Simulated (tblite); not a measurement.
**Geometry relaxation, with input and output: C$_{2}$H$_{4}$BrGaS (part 3 of 3)**

The same run, continued: C$_{2}$H$_{4}$BrGaS, multiplicity 3; IPEA1-xTB, U-SCC, GBSA solvent chcl3 (tblite 0.8.0). The geometry: force field.

Geometry of the input (Å):
```
Br -2.6240  0.3562  1.2851
Ga -1.6540  0.3870  -0.4716
C  0.2248  -0.1710  0.7604
C  0.7143  -0.1518  -0.6987
S  0.3447  1.4785  -1.4131
H  0.3725  -1.1805  1.1873
H  0.9305  0.5295  1.3494
H  0.0623  -0.8880  -1.2499
H  1.7175  -0.4062  -0.7660
```

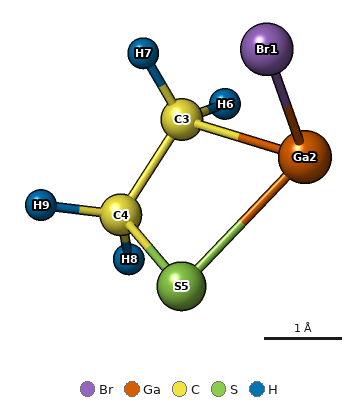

The geometry at step 52 of the log (ball-and-stick view, seen at a tilt; atoms are numbered from 1 in the order of the input).

### Trajectory as extended XYZ, continued
```
9
Properties=species:S:1:pos:R:3:forces:R:3 step=41 energy=-439.92455
Br   -2.3570    1.7245    1.6508    0.0028  -0.0010   0.0130
Ga   -1.8674    0.0641   -0.0083   -0.0183   0.0393  -0.0301
C     0.1817   -0.5710    0.4780   -0.0100   0.0150   0.0547
C     0.9425   -0.1187   -0.7137    0.0488  -0.0427  -0.0327
S    -0.3086    1.0007   -1.4870   -0.0289  -0.0382   0.0196
H     0.0465   -1.6496    0.5691    0.0365   0.0166  -0.0503
H     0.4484   -0.0764    1.4112   -0.0118  -0.0053  -0.0137
H     1.1847   -0.9048   -1.4255   -0.0059   0.0393   0.0447
H     1.8177    0.4847   -0.4915   -0.0133  -0.0230  -0.0052
9
Properties=species:S:1:pos:R:3:forces:R:3 step=42 energy=-439.92492
Br   -2.3495    1.7270    1.6518    0.0011  -0.0015   0.0097
Ga   -1.8686    0.0654   -0.0091   -0.0273   0.0266  -0.0067
C     0.1805   -0.5720    0.4776   -0.0069   0.0115   0.0358
C     0.9425   -0.1181   -0.7132    0.0331  -0.0193  -0.0099
S    -0.3124    0.9957   -1.4902    0.0034  -0.0325   0.0032
H     0.0451   -1.6505    0.5659    0.0319   0.0062  -0.0476
H     0.4461   -0.0799    1.4123   -0.0080   0.0009  -0.0126
H     1.1905   -0.9032   -1.4236   -0.0106   0.0279   0.0358
H     1.8145    0.4892   -0.4888   -0.0166  -0.0199  -0.0076
9
Properties=species:S:1:pos:R:3:forces:R:3 step=43 energy=-439.92547
Br   -2.3302    1.7352    1.6547   -0.0004  -0.0082  -0.0037
Ga   -1.8727    0.0687   -0.0094   -0.0259   0.0083   0.0377
C     0.1773   -0.5757    0.4773    0.0218   0.0622  -0.0238
C     0.9431   -0.1148   -0.7100   -0.0907  -0.0733  -0.0152
S    -0.3210    0.9810   -1.5009    0.0522  -0.0179  -0.0117
H     0.0435   -1.6538    0.5552    0.0133  -0.0430  -0.0300
H     0.4389   -0.0899    1.4163   -0.0046   0.0018  -0.0191
H     1.2044   -0.8981   -1.4179   -0.0171   0.0261   0.0463
H     1.8053    0.5012   -0.4825    0.0513   0.0440   0.0195
9
Properties=species:S:1:pos:R:3:forces:R:3 step=44 energy=-439.92580
Br   -2.3121    1.7418    1.6570   -0.0039  -0.0084  -0.0089
Ga   -1.8760    0.0710   -0.0091   -0.0227  -0.0024   0.0599
C     0.1746   -0.5782    0.4766    0.0000  -0.0001  -0.0505
C     0.9413   -0.1133   -0.7079    0.0144   0.0509   0.0350
S    -0.3277    0.9681   -1.5109    0.0635  -0.0046  -0.0262
H     0.0409   -1.6575    0.5461    0.0067  -0.0168  -0.0179
H     0.4328   -0.0985    1.4191    0.0061   0.0120  -0.0109
H     1.2167   -0.8933   -1.4123   -0.0182  -0.0104   0.0250
H     1.7981    0.5136   -0.4757   -0.0460  -0.0202  -0.0055
9
Properties=species:S:1:pos:R:3:forces:R:3 step=45 energy=-439.92604
Br   -2.3076    1.7430    1.6578   -0.0056  -0.0016  -0.0039
Ga   -1.8770    0.0717   -0.0083   -0.0088  -0.0045   0.0445
C     0.1737   -0.5788    0.4762   -0.0044  -0.0002  -0.0420
C     0.9411   -0.1122   -0.7068    0.0060   0.0337   0.0210
S    -0.3279    0.9647   -1.5145    0.0399   0.0006  -0.0175
H     0.0406   -1.6584    0.5434    0.0049  -0.0129  -0.0143
H     0.4310   -0.1005    1.4197    0.0052   0.0082  -0.0131
H     1.2189   -0.8921   -1.4103   -0.0109  -0.0172   0.0214
H     1.7957    0.5165   -0.4743   -0.0261  -0.0062   0.0039
9
Properties=species:S:1:pos:R:3:forces:R:3 step=46 energy=-439.92644
Br   -2.2856    1.7505    1.6611   -0.0092   0.0052  -0.0025
Ga   -1.8803    0.0738   -0.0053    0.0191   0.0022   0.0163
C     0.1695   -0.5827    0.4736   -0.0032   0.0061   0.0082
C     0.9402   -0.1079   -0.7032   -0.0044   0.0088  -0.0090
S    -0.3327    0.9493   -1.5299    0.0010  -0.0004   0.0105
H     0.0376   -1.6633    0.5316    0.0025   0.0037  -0.0085
H     0.4231   -0.1105    1.4222   -0.0023  -0.0127  -0.0429
H     1.2320   -0.8871   -1.4016    0.0050  -0.0159   0.0143
H     1.7848    0.5316   -0.4658   -0.0085   0.0029   0.0136
9
Properties=species:S:1:pos:R:3:forces:R:3 step=47 energy=-439.92651
Br   -2.2779    1.7546    1.6618   -0.0105   0.0141   0.0047
Ga   -1.8811    0.0750   -0.0026    0.0202  -0.0048   0.0003
C     0.1678   -0.5837    0.4727   -0.0305  -0.0636  -0.0635
C     0.9395   -0.1055   -0.7019    0.0099  -0.0416  -0.0285
S    -0.3348    0.9429   -1.5345   -0.0213   0.0123   0.0052
H     0.0374   -1.6654    0.5256    0.0006   0.0287  -0.0035
H     0.4200   -0.1155    1.4209    0.0205   0.0283   0.0480
H     1.2377   -0.8860   -1.3972    0.0023   0.0113   0.0224
H     1.7800    0.5374   -0.4618    0.0089   0.0153   0.0149
9
Properties=species:S:1:pos:R:3:forces:R:3 step=48 energy=-439.92663
Br   -2.2755    1.7562    1.6620   -0.0098   0.0115   0.0021
Ga   -1.8813    0.0751   -0.0018    0.0164  -0.0019   0.0013
C     0.1670   -0.5848    0.4716   -0.0106  -0.0122  -0.0186
C     0.9396   -0.1053   -0.7019    0.0019  -0.0098  -0.0023
S    -0.3358    0.9410   -1.5360   -0.0158   0.0080   0.0060
H     0.0373   -1.6659    0.5237   -0.0030   0.0016  -0.0019
H     0.4192   -0.1168    1.4213    0.0087   0.0059   0.0067
H     1.2395   -0.8854   -1.3957    0.0133  -0.0077  -0.0035
H     1.7786    0.5396   -0.4604   -0.0012   0.0047   0.0102
9
Properties=species:S:1:pos:R:3:forces:R:3 step=49 energy=-439.92669
Br   -2.2723    1.7585    1.6623   -0.0087   0.0071  -0.0022
Ga   -1.8813    0.0753   -0.0009    0.0058   0.0007   0.0077
C     0.1661   -0.5858    0.4706    0.0010   0.0049   0.0023
C     0.9396   -0.1049   -0.7017   -0.0021   0.0003   0.0066
S    -0.3377    0.9386   -1.5376   -0.0017   0.0038   0.0024
H     0.0368   -1.6667    0.5214   -0.0043  -0.0081  -0.0019
H     0.4182   -0.1187    1.4212    0.0043  -0.0022  -0.0075
H     1.2426   -0.8849   -1.3941    0.0138  -0.0045  -0.0117
H     1.7766    0.5423   -0.4583   -0.0080  -0.0021   0.0043
9
Properties=species:S:1:pos:R:3:forces:R:3 step=50 energy=-439.92673
Br   -2.2722    1.7603    1.6619   -0.0073   0.0054  -0.0027
Ga   -1.8810    0.0754    0.0004   -0.0040   0.0001   0.0093
C     0.1657   -0.5863    0.4698    0.0043   0.0014   0.0129
C     0.9397   -0.1049   -0.7018   -0.0035   0.0036   0.0057
S    -0.3386    0.9378   -1.5372    0.0071   0.0020  -0.0032
H     0.0371   -1.6674    0.5199   -0.0056  -0.0067   0.0000
H     0.4182   -0.1196    1.4206    0.0028  -0.0044  -0.0067
H     1.2441   -0.8850   -1.3934    0.0118   0.0006  -0.0163
H     1.7757    0.5432   -0.4573   -0.0056  -0.0020   0.0011
9
Properties=species:S:1:pos:R:3:forces:R:3 step=51 energy=-439.92676
Br   -2.2699    1.7639    1.6618   -0.0053   0.0020  -0.0046
Ga   -1.8813    0.0757    0.0027   -0.0048   0.0055   0.0039
C     0.1647   -0.5880    0.4694    0.0206   0.0248  -0.0213
C     0.9396   -0.1047   -0.7019   -0.0088   0.0111   0.0266
S    -0.3403    0.9355   -1.5389    0.0121  -0.0124   0.0047
H     0.0363   -1.6688    0.5170   -0.0069  -0.0226   0.0055
H     0.4178   -0.1220    1.4202    0.0033  -0.0065   0.0026
H     1.2487   -0.8841   -1.3927    0.0024   0.0097  -0.0114
H     1.7730    0.5461   -0.4546   -0.0126  -0.0117  -0.0060
9
Properties=species:S:1:pos:R:3:forces:R:3 step=52 energy=-439.92680
Br   -2.2701    1.7654    1.6615   -0.0041   0.0007  -0.0050
Ga   -1.8814    0.0759    0.0036   -0.0058   0.0049   0.0043
C     0.1649   -0.5883    0.4688    0.0065  -0.0049   0.0071
C     0.9395   -0.1049   -0.7017    0.0061   0.0019  -0.0063
S    -0.3407    0.9349   -1.5386    0.0123  -0.0112   0.0013
H     0.0359   -1.6696    0.5163   -0.0041   0.0002   0.0041
H     0.4181   -0.1227    1.4201    0.0010  -0.0100  -0.0047
H     1.2504   -0.8836   -1.3931   -0.0085   0.0220   0.0030
H     1.7721    0.5465   -0.4539   -0.0034  -0.0035  -0.0039
9
Properties=species:S:1:pos:R:3:forces:R:3 step=53 energy=-439.92682
Br   -2.2712    1.7656    1.6612   -0.0038   0.0025  -0.0027
Ga   -1.8815    0.0760    0.0040   -0.0020   0.0032  -0.0004
C     0.1652   -0.5884    0.4689    0.0004  -0.0115   0.0037
C     0.9396   -0.1051   -0.7018    0.0034   0.0012  -0.0044
S    -0.3403    0.9351   -1.5381    0.0042  -0.0086   0.0011
H     0.0358   -1.6697    0.5166   -0.0027   0.0041   0.0031
H     0.4185   -0.1227    1.4199    0.0022  -0.0077   0.0001
H     1.2503   -0.8832   -1.3937   -0.0075   0.0134   0.0003
H     1.7721    0.5460   -0.4541    0.0059   0.0034  -0.0008
9
Properties=species:S:1:pos:R:3:forces:R:3 step=54 energy=-439.92685
Br   -2.2691    1.7678    1.6612   -0.0030   0.0034  -0.0020
Ga   -1.8821    0.0767    0.0050    0.0041   0.0003  -0.0029
C     0.1650   -0.5896    0.4686   -0.0042  -0.0059  -0.0009
C     0.9395   -0.1046   -0.7013    0.0094  -0.0047  -0.0066
S    -0.3410    0.9323   -1.5396   -0.0060  -0.0014  -0.0005
H     0.0348   -1.6707    0.5149   -0.0019  -0.0003   0.0021
H     0.4181   -0.1250    1.4200    0.0026  -0.0068   0.0042
H     1.2532   -0.8813   -1.3934   -0.0092   0.0091   0.0047
H     1.7702    0.5482   -0.4525    0.0083   0.0062   0.0018
9
Properties=species:S:1:pos:R:3:forces:R:3 step=55 energy=-439.92685
Br   -2.2643    1.7725    1.6611   -0.0010   0.0006  -0.0049
Ga   -1.8831    0.0779    0.0069    0.0077  -0.0009  -0.0006
C     0.1641   -0.5916    0.4677   -0.0038  -0.0328  -0.0130
C     0.9400   -0.1039   -0.7006   -0.0184   0.0263   0.0223
S    -0.3434    0.9269   -1.5429   -0.0004  -0.0006   0.0016
H     0.0330   -1.6733    0.5113    0.0024   0.0271  -0.0014
H     0.4169   -0.1299    1.4206    0.0042  -0.0034   0.0087
H     1.2586   -0.8779   -1.3921    0.0016  -0.0205  -0.0128
H     1.7667    0.5530   -0.4492    0.0076   0.0044   0.0003
9
Properties=species:S:1:pos:R:3:forces:R:3 step=56 energy=-439.92688
Br   -2.2643    1.7724    1.6610   -0.0010   0.0013  -0.0042
Ga   -1.8830    0.0779    0.0069    0.0056  -0.0023  -0.0003
C     0.1641   -0.5918    0.4677    0.0000  -0.0027  -0.0037
C     0.9398   -0.1036   -0.7004   -0.0068   0.0023   0.0041
S    -0.3434    0.9269   -1.5428   -0.0027   0.0035  -0.0014
H     0.0332   -1.6730    0.5113   -0.0001   0.0023  -0.0013
H     0.4169   -0.1299    1.4205    0.0019  -0.0062   0.0053
H     1.2584   -0.8782   -1.3921   -0.0037  -0.0038  -0.0004
H     1.7669    0.5530   -0.4493    0.0068   0.0054   0.0019
9
Properties=species:S:1:pos:R:3:forces:R:3 step=57 energy=-439.92688
Br   -2.2638    1.7728    1.6609   -0.0009   0.0011  -0.0043
Ga   -1.8829    0.0779    0.0070    0.0036  -0.0026   0.0005
C     0.1640   -0.5920    0.4675    0.0012   0.0027   0.0008
C     0.9398   -0.1034   -0.7002   -0.0012   0.0015   0.0010
S    -0.3437    0.9265   -1.5430   -0.0013   0.0045  -0.0023
H     0.0331   -1.6731    0.5109   -0.0008  -0.0022  -0.0016
H     0.4168   -0.1304    1.4206    0.0014  -0.0064   0.0043
H     1.2587   -0.8781   -1.3918   -0.0037  -0.0004   0.0010
H     1.7667    0.5535   -0.4490    0.0016   0.0018   0.0006
9
Properties=species:S:1:pos:R:3:forces:R:3 step=58 energy=-439.92689
Br   -2.2629    1.7738    1.6606   -0.0004   0.0008  -0.0042
Ga   -1.8829    0.0780    0.0074    0.0010  -0.0031   0.0006
C     0.1638   -0.5924    0.4673    0.0038   0.0072   0.0059
C     0.9398   -0.1029   -0.6999   -0.0008  -0.0011  -0.0024
S    -0.3443    0.9255   -1.5437    0.0017   0.0051  -0.0020
H     0.0330   -1.6735    0.5099   -0.0011  -0.0049  -0.0028
H     0.4166   -0.1317    1.4209    0.0008  -0.0061   0.0032
H     1.2594   -0.8776   -1.3913   -0.0022   0.0030   0.0020
H     1.7663    0.5546   -0.4483   -0.0026  -0.0010  -0.0004
9
Properties=species:S:1:pos:R:3:forces:R:3 step=59 energy=-439.92690
Br   -2.2626    1.7750    1.6599    0.0003   0.0003  -0.0037
Ga   -1.8826    0.0780    0.0079   -0.0018  -0.0024  -0.0006
C     0.1638   -0.5928    0.4672    0.0019   0.0042   0.0099
C     0.9396   -0.1025   -0.6996    0.0109   0.0049  -0.0029
S    -0.3448    0.9250   -1.5441    0.0016   0.0052  -0.0006
H     0.0328   -1.6739    0.5089   -0.0010  -0.0039  -0.0037
H     0.4167   -0.1334    1.4214    0.0014  -0.0036   0.0033
H     1.2597   -0.8771   -1.3910   -0.0006   0.0037   0.0018
H     1.7660    0.5555   -0.4478   -0.0128  -0.0083  -0.0033
9
Properties=species:S:1:pos:R:3:forces:R:3 step=60 energy=-439.92691
Br   -2.2621    1.7771    1.6587    0.0018  -0.0012  -0.0033
Ga   -1.8822    0.0780    0.0088   -0.0051  -0.0011  -0.0021
C     0.1638   -0.5936    0.4672    0.0047   0.0058   0.0095
C     0.9397   -0.1017   -0.6991   -0.0014  -0.0069  -0.0050
S    -0.3456    0.9241   -1.5448    0.0043   0.0037   0.0032
H     0.0325   -1.6748    0.5071   -0.0004  -0.0029  -0.0051
H     0.4170   -0.1364    1.4224    0.0013  -0.0011   0.0014
H     1.2605   -0.8760   -1.3905    0.0020   0.0063   0.0029
H     1.7651    0.5570   -0.4468   -0.0071  -0.0027  -0.0015
9
Properties=species:S:1:pos:R:3:forces:R:3 step=61 energy=-439.92692
Br   -2.2627    1.7779    1.6576    0.0022  -0.0015  -0.0021
Ga   -1.8820    0.0778    0.0091   -0.0047  -0.0003  -0.0034
C     0.1642   -0.5939    0.4675   -0.0004   0.0010   0.0090
C     0.9395   -0.1016   -0.6989    0.0052   0.0040  -0.0002
S    -0.3456    0.9245   -1.5446    0.0017   0.0022   0.0043
H     0.0323   -1.6751    0.5062   -0.0005  -0.0015  -0.0033
H     0.4176   -0.1378    1.4231    0.0016  -0.0002  -0.0017
H     1.2605   -0.8753   -1.3906    0.0027  -0.0002  -0.0009
H     1.7648    0.5572   -0.4466   -0.0078  -0.0035  -0.0017
9
Properties=species:S:1:pos:R:3:forces:R:3 step=62 energy=-439.92693
Br   -2.2625    1.7786    1.6569    0.0020  -0.0015  -0.0013
Ga   -1.8821    0.0777    0.0091   -0.0028  -0.0006  -0.0023
C     0.1643   -0.5941    0.4680   -0.0034  -0.0081  -0.0131
C     0.9393   -0.1014   -0.6987    0.0029  -0.0028   0.0009
S    -0.3458    0.9245   -1.5444    0.0006   0.0015   0.0035
H     0.0322   -1.6754    0.5053   -0.0006   0.0027   0.0000
H     0.4180   -0.1389    1.4236    0.0042   0.0048   0.0082
H     1.2609   -0.8750   -1.3905   -0.0009   0.0036   0.0040
H     1.7643    0.5576   -0.4463   -0.0020   0.0005   0.0001
9
Properties=species:S:1:pos:R:3:forces:R:3 step=63 energy=-439.92693
Br   -2.2622    1.7788    1.6567    0.0018  -0.0014  -0.0011
Ga   -1.8823    0.0777    0.0091   -0.0012  -0.0010  -0.0021
C     0.1643   -0.5943    0.4679   -0.0020  -0.0019  -0.0039
C     0.9393   -0.1014   -0.6987   -0.0012   0.0006   0.0028
S    -0.3458    0.9244   -1.5444    0.0003   0.0013   0.0029
H     0.0320   -1.6755    0.5050   -0.0008   0.0006   0.0004
H     0.4180   -0.1391    1.4238    0.0014   0.0000  -0.0010
H     1.2612   -0.8747   -1.3904    0.0002  -0.0009   0.0004
H     1.7640    0.5578   -0.4461    0.0016   0.0026   0.0015
```

### Summary

| quantity | value |
| --- | --- |
| outcome | converged |
| total energy | −16.167017 hartree |
| basis functions | 45 |
| largest force | 0.005 eV/Å |
| dipole moment | 4.91 D |
| hardware | 1 thread of Arm Neoverse V1, 24 GiB of memory available, shared host |
| wall time | 1.4 s |
| peak memory | 0.11 GiB |

Also noted for this run: bonds changed in the optimisation.
